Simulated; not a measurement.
SiH$_{2}$ClF: geometry relaxation

- system: SiH$_{2}$ClF
- method: RKS PBE/def2-SVP

The input holds or restrains some coordinates. It belongs to a series of runs on one base structure; here: pulled along the bonds that form and break, towards end B. Figures and captions count atoms from 1; the log counts them from 0 in places.

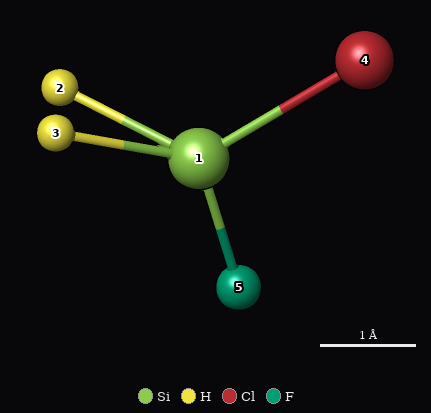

The input geometry (ball-and-stick view, seen at a tilt; atoms are numbered from 1 in the order of the input).

Results in brief:

```json
{"quantity": "outcome", "value": "converged under the restraints of the input"}
{"quantity": "total energy", "value": "−23130.2588 eV"}
{"quantity": "mean-field energy", "value": "−23130.2588 eV"}
{"quantity": "largest force (length of the vector) at the end, held atoms and coordinates included", "value": "1.839 eV/Å"}
{"quantity": "hardware", "value": "1 thread of Arm Neoverse V1, 24 GiB of memory available, shared host"}
{"quantity": "wall time", "value": "29 s"}
{"quantity": "peak memory", "value": "0.12 GiB"}
```

Input file:
```yaml
crystal:
  periodic: [false, false, false]
  atoms:
    - { symbol: Si, position_ang: [0.0, 0.0, 0.0] }
    - { symbol: H, position_ang: [0.9994, 0.0, 1.3254] }
    - { symbol: H, position_ang: [1.5827, 0.0, 0.5009] }
    - { symbol: Cl, position_ang: [-1.0032, 1.7381, -0.7093] }
    - { symbol: F, position_ang: [-0.7489, -1.2974, -0.5295] }
basis:
  gaussian: { orbitals: def2-SVP }
hamiltonian:
  xc: pbe
relax:
  f_tol: 0.15
  max_steps: 25
  restrain:
    - { distance: [1, 2], at: 0.66, k: 30.0 }
    - { distance: [0, 1], at: 2.66, k: 30.0 }
    - { distance: [0, 2], at: 2.66, k: 30.0 }
```

Command:
```bash
dft run input.yaml --threads 1 --pin off --max-ram 2048MiB --backend cpu --events-out ev --progress --plain --runs-dir out
```

Output:
```
The last accepted step is kept in [file] (removed where the run ends without a failure and the disk answers)
Engine: dft, aarch64-unknown-linux-gnu
Functional definition: PBE
  parameter kappa = 0.804
  parameter beta = 0.06672455060314922
  exchange = pbe_x(kappa = kappa, mu = beta*pi^2/3)
  correlation = pbe_c(beta = beta)
655 factors; their error is unknown
mean field evaluation 1: about -23125.6199 eV, gradient 3.0e1 eV
mean field evaluation 2: about -23121.0320 eV, gradient 6.1e1 eV
mean field evaluation 4: about -23127.2533 eV, gradient 3.3e0 eV
mean field evaluation 8: about -23127.2990 eV, gradient 4.7e-2 eV
mean field evaluation 16: about -23127.2468 eV, gradient 5.3e-5 eV
mean field -23127.24683498 eV, -849.9106449747 hartree, gradient 5.3e-5 eV, S^2 0.000000; 0 other end points of the search recorded, 0 dependent functions left out
the calculation of the forces begins
reference -23127.24686094 eV, -849.9106459286 hartree; 21, 21 occupied and 39, 39 virtual orbitals, 655 factors
relax step   1: F+E_penalty+E_count = -23127.24683498 eV  Δ(F+E_penalty+E_count) = +0.000e0 eV  max|allowed force component| = 4.245e0 eV/Å  E_restraint = 31.83604869 eV  max|allowed force component, restraints' pulls added| = 4.368e1 eV/Å  Δτ_max = 0.0000 Å  (28 SCF iters, accepted)
  distance H 1 - H 2 = 1.0100 Å
  distance Si 0 - H 1 = 1.6600 Å
  distance Si 0 - H 2 = 1.6601 Å
these checks for a lower state are left out or cut short: starts, cluster_reference, orbital_swaps, neighbouring_geometries, increment
655 factors; their error is unknown
mean field -23125.77188517 eV, -849.8564415689 hartree, gradient 1.3e-5 eV, S^2 0.000000; 0 other end points of the search recorded, 0 dependent functions left out
[... from here on the field's lines of each further geometry are left out, up to the last ...]
relax step   2: F+E_penalty+E_count = -23125.77188517 eV  Δ(F+E_penalty+E_count) = +1.475e0 eV  max|allowed force component| = 5.471e0 eV/Å  E_restraint = 16.78621103 eV  max|allowed force component, restraints' pulls added| = 2.808e1 eV/Å  Δτ_max = 0.1950 Å  (37 SCF iters, accepted)
relax step   3: F+E_penalty+E_count = -23124.16773992 eV  Δ(F+E_penalty+E_count) = +1.604e0 eV  max|allowed force component| = 5.166e0 eV/Å  E_restraint = 6.24029890 eV  max|allowed force component, restraints' pulls added| = 1.503e1 eV/Å  Δτ_max = 0.1949 Å  (54 SCF iters, accepted)
relax step   4: F+E_penalty+E_count = -23128.36984218 eV  Δ(F+E_penalty+E_count) = -4.202e0 eV  max|allowed force component| = 4.738e0 eV/Å  E_restraint = 0.45784652 eV  max|allowed force component, restraints' pulls added| = 4.738e0 eV/Å  Δτ_max = 0.1948 Å  (48 SCF iters, accepted)
relax step   5: F+E_penalty+E_count = -23129.14864374 eV  Δ(F+E_penalty+E_count) = -7.788e-1 eV  max|allowed force component| = 4.487e0 eV/Å  E_restraint = 0.10331269 eV  max|allowed force component, restraints' pulls added| = 4.980e0 eV/Å  Δτ_max = 0.1966 Å  (33 SCF iters, accepted)
relax step   6: F+E_penalty+E_count = -23129.58917580 eV  Δ(F+E_penalty+E_count) = -4.405e-1 eV  max|allowed force component| = 2.566e0 eV/Å  E_restraint = 0.05869732 eV  max|allowed force component, restraints' pulls added| = 2.566e0 eV/Å  Δτ_max = 0.1990 Å  (34 SCF iters, accepted)
relax step   7: F+E_penalty+E_count = -23129.89193400 eV  Δ(F+E_penalty+E_count) = -3.028e-1 eV  max|allowed force component| = 2.409e0 eV/Å  E_restraint = 0.04349565 eV  max|allowed force component, restraints' pulls added| = 1.323e0 eV/Å  Δτ_max = 0.1942 Å  (34 SCF iters, accepted)
relax step   8: F+E_penalty+E_count = -23129.94698939 eV  Δ(F+E_penalty+E_count) = -5.506e-2 eV  max|allowed force component| = 1.838e0 eV/Å  E_restraint = 0.04784058 eV  max|allowed force component, restraints' pulls added| = 8.721e-1 eV/Å  Δτ_max = 0.1469 Å  (27 SCF iters, accepted)
relax step   9: F+E_penalty+E_count = -23129.97979801 eV  Δ(F+E_penalty+E_count) = -3.281e-2 eV  max|allowed force component| = 1.718e0 eV/Å  E_restraint = 0.05688444 eV  max|allowed force component, restraints' pulls added| = 1.232e-1 eV/Å  Δτ_max = 0.0734 Å  (27 SCF iters, accepted)
relax step  10: F+E_penalty+E_count = -23130.00411776 eV  Δ(F+E_penalty+E_count) = -2.432e-2 eV  max|allowed force component| = 1.562e0 eV/Å  E_restraint = 0.08678631 eV  max|allowed force component, restraints' pulls added| = 8.323e-1 eV/Å  Δτ_max = 0.1962 Å  (33 SCF iters, rejected (line search))
relax step  11: F+E_penalty+E_count = -23129.99537803 eV  Δ(F+E_penalty+E_count) = -1.558e-2 eV  max|allowed force component| = 1.674e0 eV/Å  E_restraint = 0.05731712 eV  max|allowed force component, restraints' pulls added| = 2.338e-1 eV/Å  Δτ_max = 0.0957 Å  (28 SCF iters, accepted)
relax step  12: F+E_penalty+E_count = -23130.02059248 eV  Δ(F+E_penalty+E_count) = -2.521e-2 eV  max|allowed force component| = 1.657e0 eV/Å  E_restraint = 0.06005033 eV  max|allowed force component, restraints' pulls added| = 3.099e-1 eV/Å  Δτ_max = 0.0983 Å  (28 SCF iters, accepted)
relax step  13: F+E_penalty+E_count = -23130.06623272 eV  Δ(F+E_penalty+E_count) = -4.564e-2 eV  max|allowed force component| = 1.558e0 eV/Å  E_restraint = 0.06721762 eV  max|allowed force component, restraints' pulls added| = 5.146e-1 eV/Å  Δτ_max = 0.1465 Å  (33 SCF iters, accepted)
relax step  14: F+E_penalty+E_count = -23130.13070130 eV  Δ(F+E_penalty+E_count) = -6.447e-2 eV  max|allowed force component| = 1.462e0 eV/Å  E_restraint = 0.07988586 eV  max|allowed force component, restraints' pulls added| = 9.237e-1 eV/Å  Δτ_max = 0.1951 Å  (34 SCF iters, accepted)
relax step  15: F+E_penalty+E_count = -23130.19228608 eV  Δ(F+E_penalty+E_count) = -6.158e-2 eV  max|allowed force component| = 1.637e0 eV/Å  E_restraint = 0.05080972 eV  max|allowed force component, restraints' pulls added| = 6.846e-1 eV/Å  Δτ_max = 0.1926 Å  (33 SCF iters, accepted)
relax step  16: F+E_penalty+E_count = -23130.22927397 eV  Δ(F+E_penalty+E_count) = -3.699e-2 eV  max|allowed force component| = 1.329e0 eV/Å  E_restraint = 0.07383625 eV  max|allowed force component, restraints' pulls added| = 9.933e-1 eV/Å  Δτ_max = 0.1937 Å  (34 SCF iters, accepted)
relax step  17: F+E_penalty+E_count = -23130.25425262 eV  Δ(F+E_penalty+E_count) = -2.498e-2 eV  max|allowed force component| = 1.411e0 eV/Å  E_restraint = 0.05599815 eV  max|allowed force component, restraints' pulls added| = 1.520e-1 eV/Å  Δτ_max = 0.1827 Å  (27 SCF iters, accepted)
relax step  18: F+E_penalty+E_count = -23130.25439144 eV  Δ(F+E_penalty+E_count) = -1.388e-4 eV  max|allowed force component| = 1.409e0 eV/Å  E_restraint = 0.05609752 eV  max|allowed force component, restraints' pulls added| = 1.514e-1 eV/Å  Δτ_max = 0.0010 Å  (17 SCF iters, accepted)
relax step  19: F+E_penalty+E_count = -23130.24995454 eV  Δ(F+E_penalty+E_count) = +4.437e-3 eV  max|allowed force component| = 1.534e0 eV/Å  E_restraint = 0.05174997 eV  max|allowed force component, restraints' pulls added| = 1.727e-1 eV/Å  Δτ_max = 0.0684 Å  (27 SCF iters, rejected (line search))
the calculation of the forces begins
reference -23130.25880620 eV, -850.0213328753 hartree; 21, 21 occupied and 39, 39 virtual orbitals, 655 factors
relax step  20: F+E_penalty+E_count = -23130.25877921 eV  Δ(F+E_penalty+E_count) = -4.388e-3 eV  max|allowed force component| = 1.334e0 eV/Å  E_restraint = 0.05800726 eV  max|allowed force component, restraints' pulls added| = 4.842e-2 eV/Å  Δτ_max = 0.0329 Å  (27 SCF iters, accepted)
  distance H 1 - H 2 = 0.7221 Å
  distance Si 0 - H 1 = 2.6619 Å
  distance Si 0 - H 2 = 2.6629 Å
```

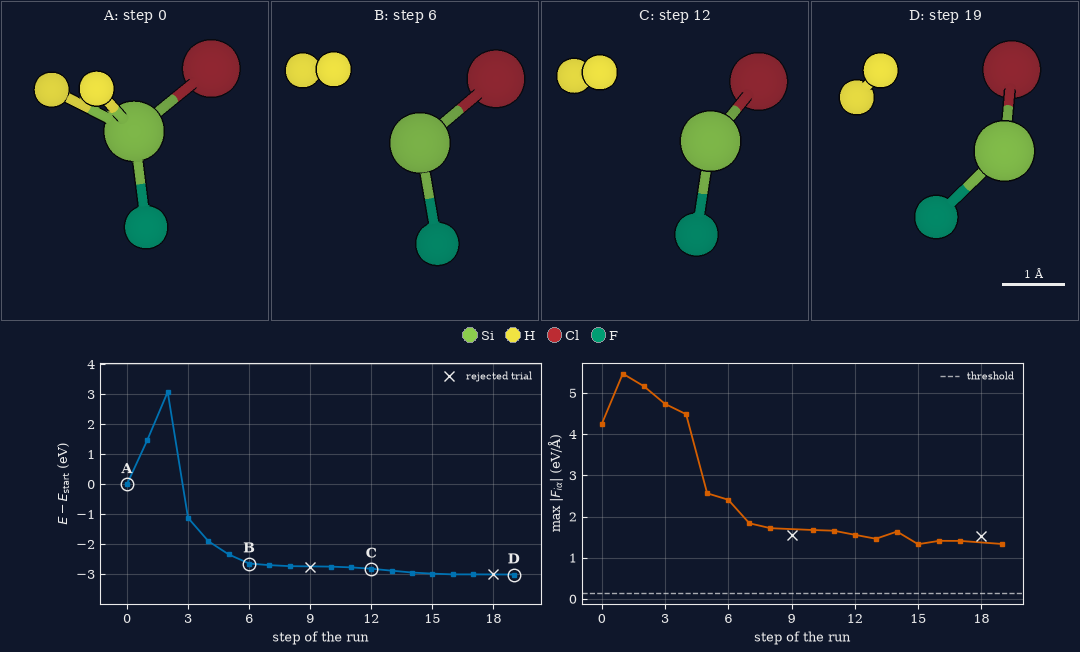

Frames of the restrained relaxation (ball-and-stick view, seen at a tilt) above the curves, on which the letters mark them (the first geometry is step 0 here and step 1 in the log).

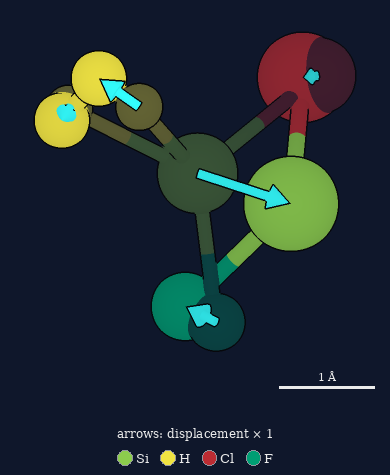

Start (faint) and end (solid) with the displacements as teal arrows, at true length (ball-and-stick view, seen at a tilt). The two geometries are laid on each other by the best rigid fit. Si1 moves most after the best rigid fit: 1.05 Å. Largest moves by element: Si 1.05 Å, H 0.53 Å, F 0.42 Å, Cl 0.18 Å. Among the contacts that change: Si1–H2 1.660 → 2.662 Å, H2–H3 1.010 → 0.722 Å, Si1–F5 1.589 → 1.649 Å, Si1–Cl4 2.128 → 2.114 Å. New bonds form: H2–H3 (1.01 → 0.72 Å). Bonds break: Si1–H2 (1.66 → 2.66 Å), Si1–H3 (1.66 → 2.66 Å). Among the angles that change: Cl4–Si1–F5 109.5° → 100.8°. Over 19 geometry steps the energy falls by 3.012 eV. Largest force component: 4.2 eV/Å at the start, 1.3 eV/Å at the end. The line search rejected the trial steps at points 9, 18 (counted from 0) and went back. (Atoms are counted from 1 in the order of the input.)

```
655 factors; their error is unknown
mean field -23130.25877921 eV, -850.0213318834 hartree, gradient 1.1e-5 eV, S^2 0.000000; 1 other end points of the search recorded, 0 dependent functions left out
the calculation of the forces begins
reference -23130.25880620 eV, -850.0213328753 hartree; 21, 21 occupied and 39, 39 virtual orbitals, 655 factors
Total energy: -23130.25880620 eV, -850.0213328753 hartree
Atom 0 at    -0.021511    -0.040785    -1.054302 Å, force    -0.040710     0.006008    -0.159131 eV/Å
Atom 1 at     1.133857    -0.211059     1.337706 Å, force    -1.249681    -1.011144     0.892303 eV/Å
Atom 2 at     1.646532     0.177705     1.009925 Å, force     1.334497     1.007133    -0.763438 eV/Å
Atom 3 at    -1.098793     1.698778    -0.523280 Å, force    -0.016587     0.023613     0.001332 eV/Å
Atom 4 at    -0.830084    -1.183939    -0.182548 Å, force    -0.027518    -0.025609     0.028934 eV/Å
Dipole moment:     0.236286    -0.043506    -0.034887 e Å
```

Trajectory as extended XYZ (Å, eV, eV/Å), 20 frames, from step=1 to step=20:
```
5
Properties=species:S:1:pos:R:3:forces:R:3 step=1 energy=-23127.24684
Si    0.0000    0.0000    0.0000    2.9859   2.5067   2.1106
H     0.9994    0.0000    1.3254   -3.8527  -0.0287   1.8393
H     1.5827    0.0000    0.5009    0.4497  -0.0287  -4.2452
Cl   -1.0032    1.7381   -0.7093    0.8399  -0.9757   0.5940
F    -0.7489   -1.2974   -0.5295   -0.4228  -1.4736  -0.2987
5
Properties=species:S:1:pos:R:3:forces:R:3 step=2 energy=-23125.77188
Si   -0.1577    0.0266   -0.1116    5.4713   2.3087   3.8644
H     1.0939    0.0007    1.3852   -3.1864   0.0333   0.1554
H     1.6706    0.0007    0.5700   -0.9175   0.0333  -3.0560
Cl   -1.0073    1.7441   -0.7122   -0.1838   0.6616  -0.1286
F    -0.7694   -1.3315   -0.5440   -1.1837  -3.0369  -0.8352
5
Properties=species:S:1:pos:R:3:forces:R:3 step=3 energy=-23124.16774
Si   -0.3149    0.0568   -0.2228    5.1660   0.6273   3.5567
H     1.2122   -0.0039    1.4133   -1.7424   0.0582  -0.4516
H     1.7364   -0.0039    0.6723   -1.0494   0.0599  -1.4930
Cl   -1.0187    1.7640   -0.7202   -1.1920   3.1609  -0.8123
F    -0.7850   -1.3722   -0.5550   -1.1822  -3.9063  -0.7998
5
Properties=species:S:1:pos:R:3:forces:R:3 step=4 energy=-23128.36984
Si   -0.4666    0.1019   -0.3363    2.6911  -4.4259   1.8193
H     1.3743   -0.0140    1.4250   -0.0462  -0.0291   1.0648
H     1.8007   -0.0139    0.8222    0.9802  -0.0284  -0.3966
Cl   -1.0617    1.8754   -0.7486   -2.5351   4.7375  -1.7451
F    -0.8168   -1.5088   -0.5749   -1.0901  -0.2540  -0.7424
5
Properties=species:S:1:pos:R:3:forces:R:3 step=5 energy=-23129.14864
Si   -0.4602    0.0515   -0.3407    1.6223  -1.1054   1.0517
H     1.5434   -0.0166    1.4955   -2.7658  -0.0128   4.4868
H     1.9256   -0.0163    0.9609    3.3440  -0.0075  -4.0691
Cl   -1.2011    1.9044   -0.8435   -1.2365   1.0069  -0.8280
F    -0.9777   -1.4823   -0.6846   -0.9640   0.1187  -0.6413
5
Properties=species:S:1:pos:R:3:forces:R:3 step=6 energy=-23129.58918
Si   -0.3477    0.0505   -0.2679   -1.2169  -2.0449  -0.8610
H     1.5951   -0.0050    1.5700   -0.7235  -0.0094   1.6760
H     2.0141   -0.0040    0.9857    1.3475  -0.0047  -1.2215
Cl   -1.2898    1.8728   -0.9036   -0.1950  -0.5071  -0.1232
F    -1.1418   -1.4735   -0.7969    0.7879   2.5661   0.5297
5
Properties=species:S:1:pos:R:3:forces:R:3 step=7 energy=-23129.89193
Si   -0.3086   -0.0176   -0.2498   -1.2510  -0.7801  -0.8892
H     1.6438    0.0111    1.5939   -1.2508   0.0022   2.4087
H     2.0537    0.0135    1.0262    1.8838   0.0199  -1.9426
Cl   -1.3252    1.7474   -0.9247    0.0532  -0.3794   0.0436
F    -1.2337   -1.3137   -0.8580    0.5648   1.1374   0.3795
5
Properties=species:S:1:pos:R:3:forces:R:3 step=8 energy=-23129.94699
Si   -0.2741    0.0391   -0.2547   -0.2673   0.8905  -0.3078
H     1.6411   -0.0492    1.6045   -0.8089  -0.0601   1.8377
H     2.0653   -0.0326    1.0296    1.4975   0.0305  -1.3108
Cl   -1.4299    1.6771   -0.9923    0.0902  -0.0480   0.0711
F    -1.1725   -1.1936   -0.7996   -0.5114  -0.8129  -0.2902
5
Properties=species:S:1:pos:R:3:forces:R:3 step=9 energy=-23129.97980
Si   -0.2354    0.0376   -0.3172   -0.7593   0.1064  -0.6818
H     1.6236   -0.0324    1.6063   -0.8072  -0.0088   1.7183
H     2.0675   -0.0332    1.0426    1.4338  -0.0142  -1.1804
Cl   -1.4263    1.6915   -0.9591    0.0932  -0.1232   0.0831
F    -1.1994   -1.2228   -0.7852    0.0395   0.0398   0.0608
5
Properties=species:S:1:pos:R:3:forces:R:3 step=10 energy=-23130.00412 accepted=F
Si   -0.1325    0.0382   -0.4842   -1.5038  -0.5172  -0.9045
H     1.5704   -0.0301    1.6013   -0.9526  -0.0093   1.5624
H     2.0614   -0.0289    1.0741    1.3844  -0.0067  -1.0558
Cl   -1.4395    1.6981   -0.8936    0.2866  -0.2990   0.1525
F    -1.2298   -1.2366   -0.7101    0.7854   0.8323   0.2454
5
Properties=species:S:1:pos:R:3:forces:R:3 step=11 energy=-23129.99538
Si   -0.1864    0.0354   -0.3993   -0.8070  -0.0676  -0.7677
H     1.5912   -0.0275    1.5993   -0.8781   0.0046   1.6743
H     2.0573   -0.0327    1.0528    1.4307  -0.0239  -1.1219
Cl   -1.4253    1.6965   -0.9206    0.0896  -0.1469   0.0929
F    -1.2067   -1.2311   -0.7446    0.1648   0.2338   0.1224
5
Properties=species:S:1:pos:R:3:forces:R:3 step=12 energy=-23130.02059
Si   -0.1385    0.0267   -0.4848   -0.8584  -0.1402  -0.7900
H     1.5562   -0.0207    1.5897   -1.0027   0.0196   1.6574
H     2.0440   -0.0296    1.0628    1.4599  -0.0309  -1.1203
Cl   -1.4189    1.6934   -0.8773    0.1280  -0.1584   0.1097
F    -1.2128   -1.2291   -0.7030    0.2731   0.3099   0.1432
5
Properties=species:S:1:pos:R:3:forces:R:3 step=13 energy=-23130.06623
Si   -0.0706    0.0114   -0.6137   -1.0717  -0.2255  -0.7084
H     1.4932   -0.0090    1.5676   -1.1533   0.0474   1.5580
H     2.0131   -0.0258    1.0708    1.4599  -0.0475  -1.0849
Cl   -1.3984    1.6832   -0.8052    0.2505  -0.1892   0.1148
F    -1.2072   -1.2192   -0.6320    0.5146   0.4149   0.1206
5
Properties=species:S:1:pos:R:3:forces:R:3 step=14 energy=-23130.13070
Si    0.0037    0.0275   -0.7933   -1.4616  -0.4880  -0.2397
H     1.3709   -0.0206    1.5153   -1.1381   0.0405   1.2145
H     1.9359   -0.0405    1.0584    1.2652  -0.0427  -0.8842
Cl   -1.3692    1.6859   -0.7190    0.4108  -0.3072   0.0457
F    -1.1114   -1.2116   -0.4739    0.9237   0.7974  -0.1362
5
Properties=species:S:1:pos:R:3:forces:R:3 step=15 energy=-23130.19229
Si    0.0061    0.0254   -0.9011   -0.7389  -0.2405  -0.1120
H     1.2577   -0.0355    1.4502   -1.5691   0.0035   1.3598
H     1.8374   -0.0412    1.0265    1.6367  -0.0019  -1.1201
Cl   -1.3005    1.7065   -0.6458    0.2442  -0.3030   0.0273
F    -0.9706   -1.2145   -0.3423    0.4271   0.5420  -0.1551
5
Properties=species:S:1:pos:R:3:forces:R:3 step=16 energy=-23130.22927
Si    0.0292   -0.0013   -1.0490   -0.9715  -0.1833   0.5112
H     1.1283   -0.0797    1.3843   -1.2573  -0.1989   0.8958
H     1.7404    0.0029    0.9974    1.3291   0.2080  -0.7663
Cl   -1.2152    1.6706   -0.5431    0.3464  -0.1730  -0.1826
F    -0.8527   -1.1518   -0.2021    0.5534   0.3471  -0.4580
5
Properties=species:S:1:pos:R:3:forces:R:3 step=17 energy=-23130.25425
Si   -0.0278   -0.0432   -1.0462    0.0663   0.0094  -0.2581
H     1.1329   -0.1785    1.3451   -1.3306  -0.9322   0.9710
H     1.6627    0.1682    1.0002    1.4113   0.9233  -0.8374
Cl   -1.0957    1.6949   -0.5066   -0.0633   0.0546   0.0331
F    -0.8421   -1.2007   -0.2051   -0.0838  -0.0552   0.0914
5
Properties=species:S:1:pos:R:3:forces:R:3 step=18 energy=-23130.25439
Si   -0.0277   -0.0432   -1.0465    0.0661   0.0098  -0.2575
H     1.1326   -0.1791    1.3450   -1.3284  -0.9322   0.9687
H     1.6623    0.1682    1.0003    1.4093   0.9234  -0.8353
Cl   -1.0956    1.6951   -0.5069   -0.0631   0.0546   0.0329
F    -0.8415   -1.2003   -0.2044   -0.0841  -0.0556   0.0912
5
Properties=species:S:1:pos:R:3:forces:R:3 step=19 energy=-23130.24995 accepted=F
Si   -0.0156   -0.0326   -1.0666   -0.1113  -0.0305  -0.0671
H     1.1059   -0.1988    1.3430   -1.4345  -0.9589   0.9790
H     1.6445    0.1388    1.0077    1.5344   0.9647  -0.8525
Cl   -1.1042    1.7024   -0.5372    0.0056   0.0072  -0.0168
F    -0.8006   -1.1691   -0.1593    0.0058   0.0175  -0.0426
5
Properties=species:S:1:pos:R:3:forces:R:3 step=20 energy=-23130.25878
Si   -0.0215   -0.0408   -1.0543   -0.0407   0.0060  -0.1591
H     1.1339   -0.2111    1.3377   -1.2497  -1.0111   0.8923
H     1.6465    0.1777    1.0099    1.3345   1.0071  -0.7634
Cl   -1.0988    1.6988   -0.5233   -0.0166   0.0236   0.0013
F    -0.8301   -1.1839   -0.1825   -0.0275  -0.0256   0.0289
```
